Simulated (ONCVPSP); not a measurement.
# Pseudopotential generation for Cu: ONCV, LDA (Perdew-Wang 92)

Aim: build the potential from the settings below, then test how well it stands in for the atom: other configurations, scattering, ghost states and the plane-wave cutoff that it needs.

The numbers are computed with ONCVPSP 4.0.1.1 (patched build) (LDA (Perdew-Wang 92), scalar-relativistic, spin-unpolarised reference atom).

## 1. Starting point

The settings as typed:

* element: copper (Cu, Z = 29)
* type: optimised norm-conserving Vanderbilt (ONCV)
* frozen core: [Ne]
* valence charge: 19
* reference configuration: 3s2 3p6 3d10 4s1
* partial waves: 3s+4s: rc 1.30 bohr, ncon 4, nbas 7, qcut 9.5 1/bohr, 2 projectors; 3p: rc 0.80 bohr, ncon 3, nbas 7, qcut 7.5 1/bohr, 1 projector; 3d: rc 1.30 bohr, ncon 4, nbas 8, qcut 13.3 1/bohr, 2 projectors, debl 2.9 Ha
* local potential: polynomial inside 0.55 bohr (lpopt 5, dvloc0 0 Ha)
* core correction: not asked for

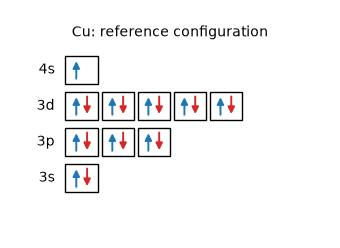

The outer shells as boxes. The arrows follow Hund's rule for the drawing; the calculation itself is spin-unpolarised.

An earlier all-electron run gives the scale for the radii.

All-electron outer shells of the reference configuration (LDA (PZ), scalar-relativistic, ld1.x):

```csv
shell,level (eV),outermost node (bohr),outermost maximum (bohr)
2p,-916.44,–,0.16
3s,-114.15,0.29,0.61
3p,-72.03,0.26,0.62
3d,-5.32,–,0.60
4s,-4.87,0.89,2.24
4p,-0.79,0.98,3.52
```

## 2. Generating the potential

The input, Cu.dat:

```
# ATOM AND REFERENCE CONFIGURATION
# atsym  z   nc   nv     iexc    psfile
  Cu 29.00    3    4  -001012      upf
#
#   n    l    f
    1    0    2.00
    2    0    2.00
    2    1    6.00
    3    0    2.00
    3    1    6.00
    3    2   10.00
    4    0    1.00
#
# PSEUDOPOTENTIAL AND OPTIMIZATION
# lmax
    2
#
#   l,   rc,      ep,       ncon, nbas, qcut
    0    1.30    0.00    4    7    9.50
    1    0.80    0.00    3    7    7.50
    2    1.30    0.00    4    8   13.30
#
# LOCAL POTENTIAL
# lloc, lpopt,  rc(5),   dvloc0
    4    5    0.55    0.00
#
# VANDERBILT-KLEINMAN-BYLANDER PROJECTORs
# l, nproj, debl
    0    2    2.30
    1    1    1.10
    2    2    2.90
#
# MODEL CORE CHARGE
# icmod, fcfact, rcfact
    0    0.00    0.00
#
# LOG DERIVATIVE ANALYSIS
# epsh1, epsh2, depsh
   -6.00    5.00    0.04
#
# OUTPUT GRID
# rlmax, drl
    6.00    0.01
#
# TEST CONFIGURATIONS
# ncnf
    4
# nvcnf
#   n    l    f
    4
    3    0    2.00
    3    1    6.00
    3    2   10.00
    4    0    0.00
#
    4
    3    0    2.00
    3    1    6.00
    3    2    9.00
    4    0    0.00
#
    4
    3    0    2.00
    3    1    6.00
    3    2    8.00
    4    0    0.00
#
    5
    3    0    2.00
    3    1    6.00
    3    2    9.00
    4    0    1.00
    4    1    1.00
#
```

On the command line:

```sh
oncvpsp.x < Cu.dat > Cu.out
```

What the program wrote to Cu.out (without the consistency checks and plot data):

```text
ONCVPSP  (Optimized Norm-Conservinng Vanderbilt PSeudopotential)
scalar-relativistic version 4.0.1.1, modified

#   n    l    f        energy (Ha)
    1    0    2.00    -3.2461996E+02
    2    0    2.00    -3.8968717E+01
    2    1    6.00    -3.3678021E+01
    3    0    2.00    -4.1949477E+00
    3    1    6.00    -2.6471307E+00
    3    2   10.00    -1.9566612E-01
    4    0    1.00    -1.7853985E-01

Reference configufation results
  iterations    39
  all-electron total energy (Ha)   -1.65226354D+03

Begin loop to  construct optimized pseudo wave functions
and semi-local pseudopoentials for all angular momenta

Calculating optimized projector #   1

 for l=   0

    Fraction of norm inside rc  0.968247
    Optimizing pswf for qcut=   9.50 a_B^-1,  ecut=  45.14 Ha
    Residual kinetic energy error=  1.32D-06 Ha

    Energy error per electron        Cutoff
         Ha          eV             Ha
         0.01000     0.27211       12.27
         0.00100     0.02721       26.14
         0.00010     0.00272       34.74
         0.00001     0.00027       40.53

Calculating optimized projector #   2

 for l=   0

    Fraction of norm inside rc  0.043240
    Optimizing pswf for qcut=   9.50 a_B^-1,  ecut=  45.14 Ha
    Residual kinetic energy error=  2.72D-06 Ha

    Energy error per electron        Cutoff
         Ha          eV             Ha
         0.01000     0.27211        8.68
         0.00100     0.02721       19.94
         0.00010     0.00272       33.67
         0.00001     0.00027       41.29

Calculating optimized projector #   1

 for l=   1

    Fraction of norm inside rc  0.626066
    Optimizing pswf for qcut=   7.50 a_B^-1,  ecut=  28.16 Ha
    Residual kinetic energy error=  3.60D-02 Ha

    Energy error per electron        Cutoff
         Ha          eV             Ha
         0.01000     0.27211       34.66
         0.00100     0.02721      138.01
         0.00010     0.00272      252.30

   Wellstate for l =  2  n =  5
     eigenvalue =   2.7043
     asymptotic potential =   3.2043
     half-point radius =  3.0383

Calculating optimized projector #   1

 for l=   2

    Fraction of norm inside rc  0.748753
    Optimizing pswf for qcut=  13.29 a_B^-1,  ecut=  88.31 Ha
    Residual kinetic energy error=  8.78D-06 Ha

    Energy error per electron        Cutoff
         Ha          eV             Ha
         0.01000     0.27211       54.26
         0.00100     0.02721       64.38
         0.00010     0.00272       72.85
         0.00001     0.00027       83.99

Calculating optimized projector #   2

 for l=   2

    Fraction of norm inside rc  0.085100
    Optimizing pswf for qcut=  13.29 a_B^-1,  ecut=  88.31 Ha
    Residual kinetic energy error=  1.26D-06 Ha

    Energy error per electron        Cutoff
         Ha          eV             Ha
         0.01000     0.27211       53.27
         0.00100     0.02721       65.62
         0.00010     0.00272       74.82
         0.00001     0.00027       82.18

Construct Vanderbilt / Kleinmman-Bylander projectors

B matrix Hermiticity error, ll=   0
   1   2    4.2310E-04

  Orthonormal projector coefficients  2.7073E+01  2.7883E+00

B matrix Hermiticity error, ll=   2
   1   2   -3.0566E-04

  Orthonormal projector coefficients -7.5511E+00 -5.1942E+00

Pseudoatom total energy -193.741593

Diagnostic tests using Vanderbilt-Kleinman-Bylander pseudopotentials
  1 or more projectors used as specified by nproj input data

   l    rcore       rmatch      e in        delta e   norm test  slope test

   0   1.3049077   1.3445275  -4.1949477   0.0000066   1.0002341   1.0002092
   0   1.3049077   1.3445275  -0.1785398   0.0000039   1.0000365   1.0000289

   1   0.8037914   0.8281963  -2.6471307  -0.0002351   0.9999896   0.9999798

   2   1.3049077   1.3445275  -0.1956661  -0.0000034   1.0001201   1.0001272
   2   1.3049077   1.3445275   2.7043339   0.0000660   1.0002621   1.0002621

 Testing for bound ghosts
   n   l    E NL Schr. Eq   E Basis Diag.   E Cutoff

   1   0       -4.194941       -4.194936    111.88
   2   0       -0.178536       -0.041076    111.88

   2   1       -2.647366       -2.642380    238.50

   3   2       -0.195670       -0.189443    202.35

 Testing for highly-localized positive-energy ghosts
       l    <radius>/rc     E Basis Diag.   E Cutoff

       0        0.676980        9.197179    111.88  WARNING - GHOST(+)

Test configuration 0

   n   l     f        eae           eps        diff
   1   0  2.0000 -324.61996195
   2   0  2.0000  -38.96871653
   2   1  6.0000  -33.67802090
   3   0  2.0000   -4.19494765   -4.19494109    6.57D-06
   3   1  6.0000   -2.64713068   -2.64736576   -2.35D-04
   3   2 10.0000   -0.19566612   -0.19566953   -3.41D-06
   4   0  1.0000   -0.17853985   -0.17853593    3.91D-06

    Total energies and differences
      AE_ref= -1.65226354D+03  AE_tst= -1.65226354D+03  dif=  0.00D+00
      PS_ref= -1.93741593D+02  PS_tst= -1.93741593D+02  dif= -5.17D-12
      PSP excitation error=  5.17D-12

Test configuration 1

   n   l     f        eae           eps        diff
   1   0  2.0000 -324.93950587
   2   0  2.0000  -39.27851046
   2   1  6.0000  -33.98869132
   3   0  2.0000   -4.51415194   -4.51358311    5.69D-04
   3   1  6.0000   -2.96742625   -2.96710788    3.18D-04
   3   2 10.0000   -0.51474213   -0.51485027   -1.08D-04

    Total energies and differences
      AE_ref= -1.65226354D+03  AE_tst= -1.65195377D+03  dif=  3.10D-01
      PS_ref= -1.93741593D+02  PS_tst= -1.93431957D+02  dif=  3.10D-01
      PSP excitation error=  1.27D-04

Test configuration 2

   n   l     f        eae           eps        diff
   1   0  2.0000 -325.56606652
   2   0  2.0000  -39.91728589
   2   1  6.0000  -34.62600406
   3   0  2.0000   -5.13741963   -5.13765485   -2.35D-04
   3   1  6.0000   -3.58579148   -3.58611446   -3.23D-04
   3   2  9.0000   -1.10195248   -1.10170020    2.52D-04

    Total energies and differences
      AE_ref= -1.65226354D+03  AE_tst= -1.65115671D+03  dif=  1.11D+00
      PS_ref= -1.93741593D+02  PS_tst= -1.92634781D+02  dif=  1.11D+00
      PSP excitation error=  1.78D-05

Test configuration 3

psatom: WARNING lschvkbb convergence error n,l,iter=   3   2   3
ea(ii),et,emin,emax -1.956695E-01 -2.152365E-01 -2.152365E-01 -2.152365E-01
run_config: WARNING for fully non-local PS atom, stg. 1
 WARNING no output for configuration 4

Test configuration 4

   n   l     f        eae           eps        diff
   1   0  2.0000 -324.88816512
   2   0  2.0000  -39.25427274
   2   1  6.0000  -33.96159355
   3   0  2.0000   -4.46515840   -4.46478683    3.72D-04
   3   1  6.0000   -2.91295545   -2.91286061    9.48D-05
   3   2  9.0000   -0.43497308   -0.43355417    1.42D-03
   4   0  1.0000   -0.27092624   -0.27071666    2.10D-04
   4   1  1.0000   -0.08295771   -0.08318790   -2.30D-04

    Total energies and differences
      AE_ref= -1.65226354D+03  AE_tst= -1.65200840D+03  dif=  2.55D-01
      PS_ref= -1.93741593D+02  PS_tst= -1.93487245D+02  dif=  2.54D-01
      PSP excitation error=  7.85D-04
```

Wall time 4.5 s (1 thread of Intel Xeon Platinum 8259CL at 2.50GHz, shared host).

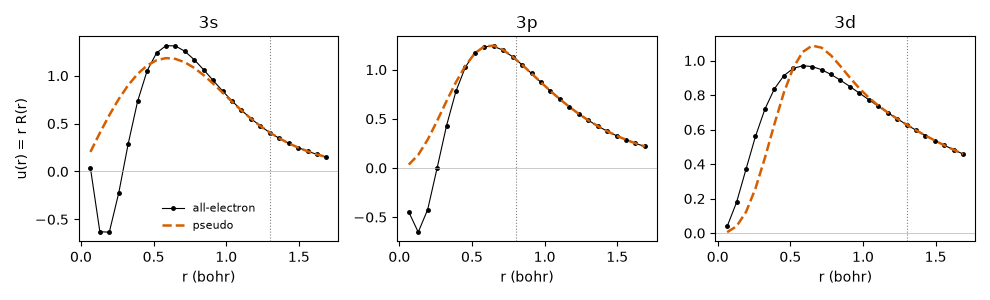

Bound waves of the atom and their pseudo partners (3s, 3p, 3d), with the matching radii dotted. The curves join 26 sampled radii, too few to resolve the innermost nodes.

## 3. The configuration tests of the same run

1 test gave no usable energy difference (3s2 3p6 3d8 4s0).

Energies count from the reference configuration 3s2 3p6 3d10 4s1; the error is all-electron less pseudo.

| valence configuration | charge | ΔE all-electron (eV) | error AE − PS (meV) |
| --- | --- | --- | --- |
| 3s2 3p6 3d10 4s0 | +1 | 8.429 | +3.5 |
| 3s2 3p6 3d9 4s0 | +2 | 30.118 | +0.5 |
| 3s2 3p6 3d9 4s1 4p1 | 0 | 6.943 | +21 |

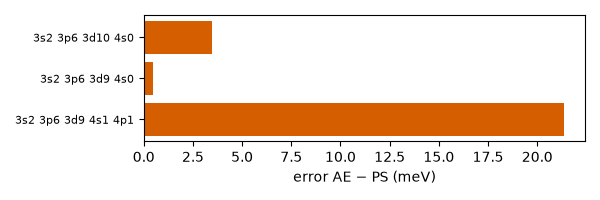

Error of the potential in each test configuration.

## 4. Scattering by logarithmic derivatives

Taken from the files of the generation run. The phase is arctan(r·R′/R) of the radial function R, unwrapped, with energies in Ha. A pole is an energy at which the radial function vanishes at the test radius. The pseudo phase is shifted by a multiple of π to meet the all-electron one at the reference energy. Levels narrower than the energy grid can be missing from the poles. The last column is the largest difference on the grid between −0.5 and +0.5 Ha.

| channel | radius (bohr) | reference (Ha) | poles AE | poles PS | window around the reference with phases within 0.05 rad (Ha) | largest difference near zero (rad) |
| --- | --- | --- | --- | --- | --- | --- |
| s | 1.32 | -0.18 | -3.79 | -3.79 | the whole range | 0.000 |
| p | 0.81 | -2.65 | 3.28 | 3.07 | the whole range | 0.003 |
| d | 1.32 | -0.20 | 0.61 | 0.61 | the whole range | 0.000 |

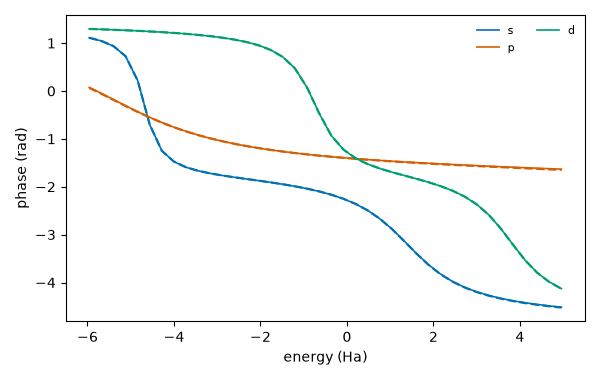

All-electron (solid) and pseudo (dashed) phases against energy.

## 5. Convergence and ghost test

From the same output: the cutoffs (Ha) at which the residual kinetic energy of the hardest occupied pseudo-wave falls to 1 and 0.1 mHa per electron are 138 Ha and 252 Ha.

The program's own ghost test: no bound ghost flagged; GHOST(+) flagged for s at 250.3 eV.

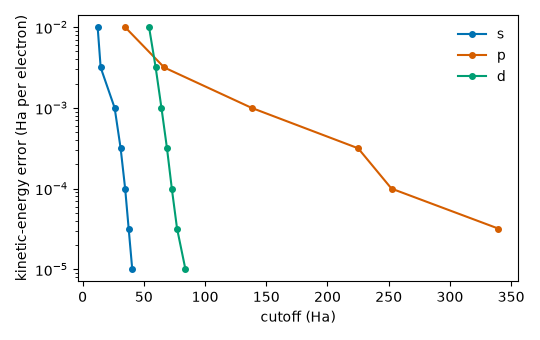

Convergence profile of the first projector's wave in each channel.

## 6. Summary of results

```
                                                quantity                                               value
  cutoffs for 1 and 0.1 mHa per electron, occupied waves                                   138 Ha and 252 Ha
                                            bound ghosts                                          none found
                                          GHOST(+) flags                                         s at 250 eV
                            largest test error (AE − PS)  +21 meV, for 3s2 3p6 3d9 4s1 4p1 (1 test unsolved)
largest phase difference near zero energy, channels read                                           0.003 rad
```

In words: The worst unpolarised test, 3s2 3p6 3d9 4s1 4p1, is off by 21 meV on 6.9 eV; by total energies transferability rates as good where solved. Of the tests 1 gave no usable energy difference, which is a warning in itself. By its cutoff, 138 Ha for the looser tolerance, it is very hard. At the looser tolerance the 3p wave is the slowest; 3d needs 64 Ha. It is free of bound ghosts as far as tested. Near zero energy the phases of the channels with partial waves agree within 0.003 rad. The program also flags highly localised states, GHOST(+) (s). These are tests on the free atom; a crystal test is still owed.
